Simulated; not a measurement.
# C2H8AlFOSi: molecular dynamics, part 2 of 2

Purpose: to follow the molecule's vibrations and see whether its bonds hold. The start is relaxed first. Runs: 181 steps of 0.25 fs at constant energy (fourth-order Milne integrator), with velocities drawn for 500 K; 250 steps of 0.25 fs at constant energy, with velocities drawn for 500 K. SMILES of the start: FC([SiH3])O[CH2][AlH2].

RKS B3LYP-D4/STO-3G.

## 8. Run 2

250 steps of 0.25 fs at constant energy, with velocities drawn for 500 K, starting from the last frame of an earlier run, with new velocities.

Contents of input.yaml:

```yaml
crystal:
  periodic: [false, false, false]
  atoms:
    - { symbol: F, position_ang: [-0.624338, -1.748841, 0.115244] }
    - { symbol: C, position_ang: [-0.754166, -0.325164, 0.083615] }
    - { symbol: Si, position_ang: [-2.598379, 0.093245, -0.275629] }
    - { symbol: O, position_ang: [0.129442, 0.206641, -0.898219] }
    - { symbol: C, position_ang: [1.534961, -0.268861, -0.657219] }
    - { symbol: Al, position_ang: [2.42295, 0.55014, 0.843569] }
    - { symbol: H, position_ang: [-0.425301, 0.04759, 1.092965] }
    - { symbol: H, position_ang: [-3.371398, -1.04831, 0.146243] }
    - { symbol: H, position_ang: [-2.957827, 1.318803, 0.462097] }
    - { symbol: H, position_ang: [-2.655994, 0.26237, -1.683977] }
    - { symbol: H, position_ang: [2.003729, -0.192682, -1.676445] }
    - { symbol: H, position_ang: [1.629437, -1.371469, -0.446702] }
    - { symbol: H, position_ang: [1.814734, 1.672099, 1.650906] }
    - { symbol: H, position_ang: [3.858141, 0.247678, 1.043451] }
basis:
  gaussian: { orbitals: STO-3G }
hamiltonian:
  xc: b3lyp
  dispersion: d4
md:
  timestep: 0.25
  n_steps: 250
  ensemble: nve
  temperature: 500.0
  initial_velocities: maxwell_boltzmann
  seed: 705323
```

Started as:

```sh
> dft run input.yaml --threads 1 --pin off --max-ram 2048MiB --backend cpu --events-out ev --progress --plain --runs-dir out
```

The program printed, shortened:

```text
Warning: RAYON_NUM_THREADS=1 ignored (pool sized by the plan → 1); use --threads N
[...]
Functional definition: B3LYP
[...]
657 factors; integrals over basis functions are off by at most 1.4e-5 eV
[...]
mean field -21177.73563187 eV, -778.2674296863 hartree, gradient 2.1e-5 eV, S^2 0.000000; 0 other end points of the search recorded, 0 dependent functions left out
[...]
reference -21177.73585728 eV, -778.2674379702 hartree; 32, 32 occupied and 14, 14 virtual orbitals, 657 factors
md step     0: t =     0.00 fs  T =   500.0 K  F+E_penalty+E_count = -21178.21845007 eV  E_kin = 0.775560 eV  conserved = -21177.44289007 eV  (22 SCF iters)
[...]
md step    18: t =     4.50 fs  T =   442.9 K  F+E_penalty+E_count = -21178.12961452 eV  E_kin = 0.687029 eV  conserved = -21177.44258570 eV  (20 SCF iters)
[...]
md step    36: t =     9.00 fs  T =   419.0 K  F+E_penalty+E_count = -21178.09242665 eV  E_kin = 0.649977 eV  conserved = -21177.44244945 eV  (20 SCF iters)
[...]
md step    54: t =    13.50 fs  T =   441.6 K  F+E_penalty+E_count = -21178.12770238 eV  E_kin = 0.684917 eV  conserved = -21177.44278533 eV  (22 SCF iters)
[...]
md step    72: t =    18.00 fs  T =   329.5 K  F+E_penalty+E_count = -21177.95381925 eV  E_kin = 0.511131 eV  conserved = -21177.44268794 eV  (20 SCF iters)
md step    73: t =    18.25 fs  T =   331.1 K  F+E_penalty+E_count = -21177.95630787 eV  E_kin = 0.513595 eV  conserved = -21177.44271257 eV  (21 SCF iters)
md step    74: t =    18.50 fs  T =   332.0 K  F+E_penalty+E_count = -21177.95777143 eV  E_kin = 0.515039 eV  conserved = -21177.44273285 eV  (20 SCF iters)
```

## 9. The output, continued: dynamics from the last frame of an earlier run

The log, continued, shortened:

```text
md step    75: t =    18.75 fs  T =   332.1 K  F+E_penalty+E_count = -21177.95790274 eV  E_kin = 0.515155 eV  conserved = -21177.44274812 eV  (20 SCF iters)
[...]
md step   100: t =    25.00 fs  T =   343.0 K  F+E_penalty+E_count = -21177.97487584 eV  E_kin = 0.532056 eV  conserved = -21177.44281935 eV  (22 SCF iters)
[...]
md step   125: t =    31.25 fs  T =   350.6 K  F+E_penalty+E_count = -21177.98668701 eV  E_kin = 0.543882 eV  conserved = -21177.44280530 eV  (22 SCF iters)
[...]
md step   150: t =    37.50 fs  T =   273.0 K  F+E_penalty+E_count = -21177.86627526 eV  E_kin = 0.423525 eV  conserved = -21177.44275048 eV  (21 SCF iters)
[...]
md step   173: t =    43.25 fs  T =   280.3 K  F+E_penalty+E_count = -21177.87750437 eV  E_kin = 0.434823 eV  conserved = -21177.44268095 eV  (20 SCF iters)
md step   174: t =    43.50 fs  T =   292.0 K  F+E_penalty+E_count = -21177.89563444 eV  E_kin = 0.452885 eV  conserved = -21177.44274915 eV  (20 SCF iters)
```

## 10. More of the same log: dynamics from the last frame of an earlier run

The log, continued, shortened:

```text
md step   175: t =    43.75 fs  T =   302.7 K  F+E_penalty+E_count = -21177.91238666 eV  E_kin = 0.469574 eV  conserved = -21177.44281301 eV  (20 SCF iters)
[...]
md step   194: t =    48.50 fs  T =   258.7 K  F+E_penalty+E_count = -21177.84379005 eV  E_kin = 0.401312 eV  conserved = -21177.44247848 eV  (22 SCF iters)
[...]
md step   213: t =    53.25 fs  T =   355.8 K  F+E_penalty+E_count = -21177.99438729 eV  E_kin = 0.551812 eV  conserved = -21177.44257498 eV  (21 SCF iters)
[...]
md step   232: t =    58.00 fs  T =   418.9 K  F+E_penalty+E_count = -21178.09261772 eV  E_kin = 0.649832 eV  conserved = -21177.44278591 eV  (21 SCF iters)
[...]
md step   249: t =    62.25 fs  T =   370.9 K  F+E_penalty+E_count = -21178.01797009 eV  E_kin = 0.575300 eV  conserved = -21177.44267006 eV  (23 SCF iters)
[...]
Atom 4 at     1.502447    -0.328021    -0.409805 Å, force     0.575423    -0.525907    -0.540279 eV/Å
Atom 5 at     2.606657     0.726261     0.796048 Å, force     0.849232    -1.234994     1.026483 eV/Å
Atom 6 at    -0.508577    -0.197501     1.118979 Å, force     0.434622     0.306764     1.003155 eV/Å
Atom 7 at    -3.329738    -1.060801    -0.685838 Å, force    -0.270553     0.044005     0.043085 eV/Å
Atom 8 at    -3.182042     0.699370     0.960172 Å, force    -0.071047    -0.191813    -0.263353 eV/Å
Atom 9 at    -2.695752     1.113892    -1.291583 Å, force    -0.121126     0.736674    -0.790757 eV/Å
Atom 10 at     2.155018    -0.327974    -1.309535 Å, force    -0.398679    -0.022615    -0.485658 eV/Å
Atom 11 at     1.400186    -1.424883    -0.183299 Å, force     0.352492     0.548903     0.366033 eV/Å
Atom 12 at     2.173795     1.851941     1.637658 Å, force    -0.511678     0.736105     0.040111 eV/Å
Atom 13 at     4.034185     0.230620     1.172848 Å, force    -0.966909     0.194543    -0.724893 eV/Å
Dipole moment:     0.071340     0.184793     0.078532 e Å
```

It took 12 min on 1 thread of Arm Neoverse V2, shared host; peak memory 0.12 GiB.

## 11. The trajectory

The trajectory, every 10 steps (energies from step 0):

| time (fs) | T (K) | potential energy change (meV/atom) | total energy change (meV/atom) |
| --- | --- | --- | --- |
| 0.0 | 500 | 0.0 | 0.00 |
| 2.5 | 430 | 7.8 | 0.03 |
| 5.0 | 458 | 4.6 | 0.02 |
| 7.5 | 469 | 3.5 | 0.01 |
| 10.0 | 420 | 8.9 | 0.03 |
| 12.5 | 475 | 2.7 | 0.00 |
| 15.0 | 361 | 15.4 | 0.03 |
| 17.5 | 325 | 19.4 | 0.02 |
| 20.0 | 317 | 20.3 | 0.01 |
| 22.5 | 275 | 25.0 | 0.03 |
| 25.0 | 343 | 17.4 | 0.01 |
| 27.5 | 311 | 20.9 | 0.02 |
| 30.0 | 305 | 21.6 | 0.03 |
| 32.5 | 362 | 15.3 | -0.01 |
| 35.0 | 247 | 28.1 | 0.03 |
| 37.5 | 273 | 25.2 | 0.01 |
| 40.0 | 257 | 26.9 | 0.01 |
| 42.5 | 247 | 28.1 | 0.03 |
| 45.0 | 324 | 19.5 | 0.00 |
| 47.5 | 245 | 28.3 | 0.04 |
| 50.0 | 325 | 19.4 | 0.01 |
| 52.5 | 355 | 16.1 | 0.02 |
| 55.0 | 386 | 12.6 | 0.02 |
| 57.5 | 426 | 8.2 | 0.00 |
| 60.0 | 374 | 14.0 | 0.02 |
| 62.5 | 371 | 14.3 | 0.02 |

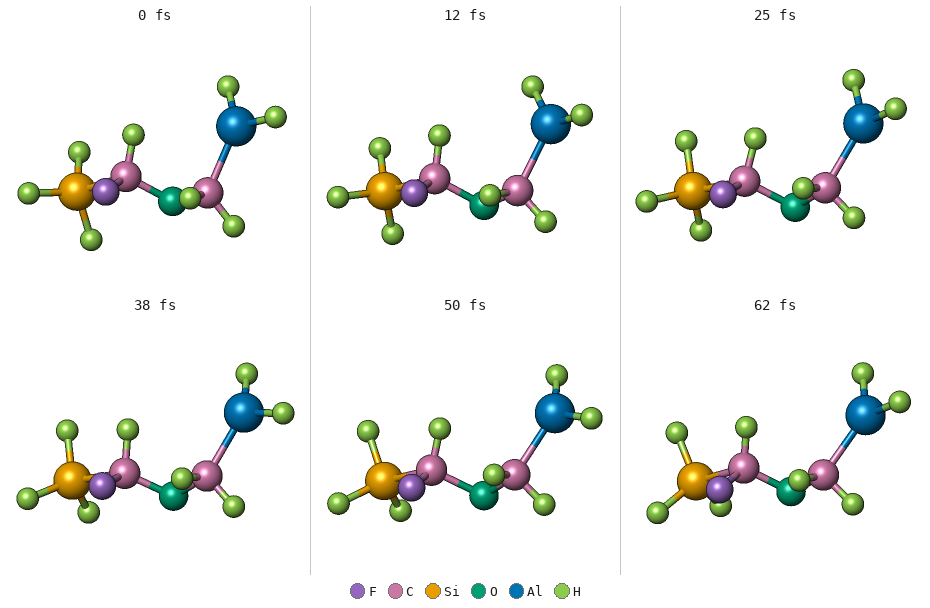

Six frames of the run, seen from a chosen angle. Sticks join atoms within a bonding distance in each frame.

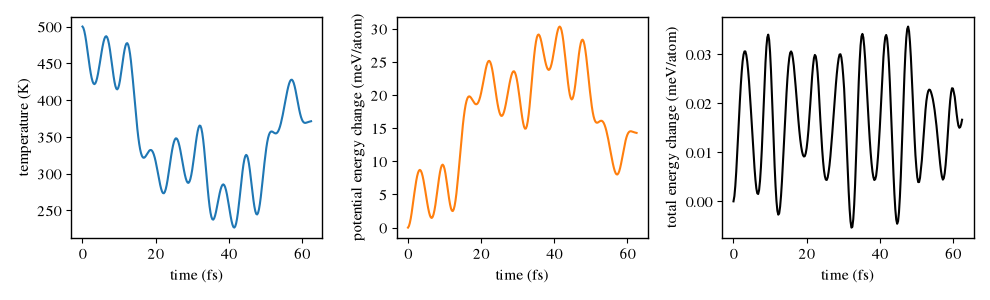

Traces against time; each panel has its own scale.

## 12. Positions and forces

Extended XYZ, with forces in eV/Å:

```xyz
14
time_fs=9.0 T=419 dE=0.1260
F    -0.655   -1.765    0.096    0.030    0.271    0.108
C    -0.789   -0.333    0.042    0.281   -0.972   -0.601
Si   -2.645    0.090   -0.256    1.297    1.828   -1.077
O     0.143    0.179   -0.966    0.455    0.782   -0.332
C     1.577   -0.281   -0.612   -1.824    0.497   -0.139
Al    2.505    0.599    0.866    0.890   -1.298   -0.878
H    -0.513    0.050    1.035    0.380    0.285    1.105
H    -3.327   -1.058    0.068   -1.199   -1.631    0.538
H    -3.063    1.206    0.540   -0.020    0.087    0.416
H    -2.912    0.476   -1.616    0.027   -0.168   -0.217
H     2.082   -0.263   -1.612   -0.043   -0.198    0.606
H     1.342   -1.322   -0.334    0.832   -0.685   -0.067
H     1.731    1.574    1.649   -0.077    0.536    0.528
H     3.940    0.043    1.114   -1.028    0.666    0.009
14
time_fs=17.8 T=328 dE=0.2678
F    -0.684   -1.773    0.081    0.174   -0.408   -0.154
C    -0.795   -0.375    0.026   -0.170    0.785   -1.300
Si   -2.682    0.100   -0.252   -0.845   -1.219   -0.593
O     0.178    0.179   -1.044   -0.588   -0.854    1.874
C     1.523   -0.296   -0.551    1.575    0.468   -0.001
Al    2.577    0.632    0.871   -2.362   -0.465    0.029
H    -0.535    0.000    1.050    0.427    0.346    0.104
H    -3.458   -1.149    0.050    0.764    0.978   -0.350
H    -3.120    1.030    0.747    0.162    0.401    0.185
H    -3.144    0.579   -1.576    0.630   -0.242    0.697
H     2.218   -0.353   -1.416   -0.445    0.509   -0.555
H     1.479   -1.370   -0.309   -0.464   -0.316    0.507
H     1.790    1.571    1.777    0.523    0.019   -0.330
H     3.884    0.067    1.267    0.619   -0.002   -0.114
14
time_fs=26.8 T=332 dE=0.2608
F    -0.708   -1.791    0.060    0.108    0.327   -0.150
C    -0.800   -0.372   -0.041    0.169    0.504    0.579
Si   -2.722    0.103   -0.245    0.504   -1.332    0.847
O     0.189    0.145   -1.045   -0.433   -0.613    1.153
C     1.534   -0.300   -0.491    0.151    1.183   -0.544
Al    2.606    0.646    0.874   -1.371    0.439    0.503
H    -0.397    0.057    0.951   -0.793   -0.370   -0.291
H    -3.473   -1.189   -0.064    0.674    1.192   -0.223
H    -3.016    0.944    0.918   -0.066   -0.062   -0.596
H    -3.104    0.684   -1.508    0.088    0.200   -0.003
H     2.099   -0.258   -1.437    0.599   -0.589    0.000
H     1.470   -1.346   -0.139   -0.066   -0.322   -0.418
H     2.082    1.722    1.815   -0.099   -0.173   -0.522
H     3.962    0.192    1.251    0.535   -0.383   -0.334
14
time_fs=35.8 T=237 dE=0.4078
F    -0.727   -1.799    0.033   -0.010    0.533   -0.131
C    -0.817   -0.357   -0.093   -0.484   -1.016    3.203
Si   -2.732    0.095   -0.234    2.478    1.689    0.148
O     0.187    0.090   -1.001    0.705    1.409   -1.207
C     1.566   -0.269   -0.468   -1.086   -1.309   -0.064
Al    2.611    0.661    0.887    1.363   -0.543   -0.905
H    -0.574    0.046    0.982    0.032   -0.433   -0.976
H    -3.428   -1.098   -0.219   -1.069   -1.452    0.102
H    -2.992    0.959    0.906   -0.166   -0.387   -0.086
H    -2.984    0.861   -1.389   -0.382    0.367   -0.909
H     2.190   -0.406   -1.375   -0.025    0.523   -0.168
H     1.408   -1.334   -0.177    0.363    0.007    0.489
H     2.249    1.879    1.630   -0.448    0.409    0.415
H     4.101    0.186    0.934   -1.271    0.202    0.087
14
time_fs=44.8 T=325 dE=0.2706
F    -0.747   -1.794    0.002   -0.053   -1.155    0.135
C    -0.861   -0.406   -0.028    1.432    0.798    0.539
Si   -2.705    0.103   -0.240   -0.065    1.194   -1.215
O     0.204    0.088   -0.996   -0.949    0.159    0.631
C     1.549   -0.295   -0.448    0.099   -0.172    1.132
Al    2.622    0.681    0.881   -0.992    0.528   -1.359
H    -0.612   -0.024    1.025    0.261   -0.146   -0.448
H    -3.526   -1.062   -0.326   -0.125   -0.437   -0.096
H    -3.099    0.825    0.936    0.044    0.084    0.289
H    -2.981    0.987   -1.383    0.220   -0.489    0.399
H     2.229   -0.314   -1.327   -0.282   -0.167   -0.133
H     1.543   -1.344   -0.038   -0.279    0.212   -0.680
H     2.217    1.989    1.525    0.147   -0.381    0.226
H     3.986    0.125    0.706    0.541   -0.028    0.580
14
time_fs=53.5 T=358 dE=0.2212
F    -0.768   -1.827   -0.024   -0.011   -0.620    0.295
C    -0.835   -0.425    0.053    0.566    0.252   -2.219
Si   -2.680    0.125   -0.259   -1.042   -1.169   -0.581
O     0.186    0.098   -0.966   -0.752   -0.350    1.746
C     1.529   -0.320   -0.392   -0.366   -0.335   -1.233
Al    2.619    0.706    0.840   -0.763    0.286    0.156
H    -0.452   -0.105    1.032   -0.088    0.291    1.139
H    -3.569   -1.097   -0.485    1.302    1.306    0.163
H    -3.145    0.665    0.996   -0.010    0.379   -0.081
H    -2.908    1.025   -1.406    0.319   -0.277    0.701
H     2.114   -0.267   -1.336    0.429   -0.191    0.052
H     1.518   -1.430   -0.152   -0.116    0.870   -0.042
H     2.215    1.953    1.615    0.069   -0.427   -0.280
H     3.986    0.134    0.872    0.464   -0.015    0.183
14
time_fs=62.5 T=371 dE=0.2000
F    -0.788   -1.881   -0.039    0.273    0.882    0.288
C    -0.773   -0.424    0.076   -3.007   -1.869   -0.394
Si   -2.654    0.143   -0.276    1.557   -0.643    1.096
O     0.140    0.101   -0.867    1.305    1.037   -0.664
C     1.502   -0.328   -0.410    0.575   -0.526   -0.540
Al    2.607    0.726    0.796    0.849   -1.235    1.026
H    -0.509   -0.198    1.119    0.435    0.307    1.003
H    -3.330   -1.061   -0.686   -0.271    0.044    0.043
H    -3.182    0.699    0.960   -0.071   -0.192   -0.263
H    -2.696    1.114   -1.292   -0.121    0.737   -0.791
H     2.155   -0.328   -1.310   -0.399   -0.023   -0.486
H     1.400   -1.425   -0.183    0.352    0.549    0.366
H     2.174    1.852    1.638   -0.512    0.736    0.040
H     4.034    0.231    1.173   -0.967    0.195   -0.725
```

Reading of run 2. The temperature starts at 500 K and averages 321 K in the second half, where it ranges from 227 to 428 K. The total energy strays from its start by at most 0.04 meV/atom, under 0.1 % of the mean kinetic energy, which is good for a step of 0.25 fs. The bonding pattern survives the run.

## 13. What came out

What follows sums up all 2 parts.

| quantity | value |
| --- | --- |
| relaxation of the start | 21 moves, 0.915 eV lower |
| run 1: length | 181 steps of 0.25 fs |
| run 1: temperature, first and last step | 500 and 274 K |
| run 1: temperature, second half | mean 259 K, from 217 to 290 K |
| run 1: potential energy, second half | +27 meV/atom from this run's first step |
| run 1: largest change of the total energy | 0.00 meV/atom |
| run 1: bonds formed or broken | 0 |
| run 2: length | 250 steps of 0.25 fs |
| run 2: temperature, first and last step | 500 and 371 K |
| run 2: temperature, second half | mean 321 K, from 227 to 428 K |
| run 2: potential energy, second half | +20 meV/atom from this run's first step |
| run 2: largest change of the total energy | 0.04 meV/atom |
| run 2: bonds formed or broken | 0 |

**Reading.** Mean temperatures of the second halves: 259 K, 321 K. No bond formed or broke in any run. Averages from a run of 62 fs with 14 atoms are rough. The nuclei move classically, without zero-point motion, which matters most for hydrogen. In so small a basis the energies are only a sketch.
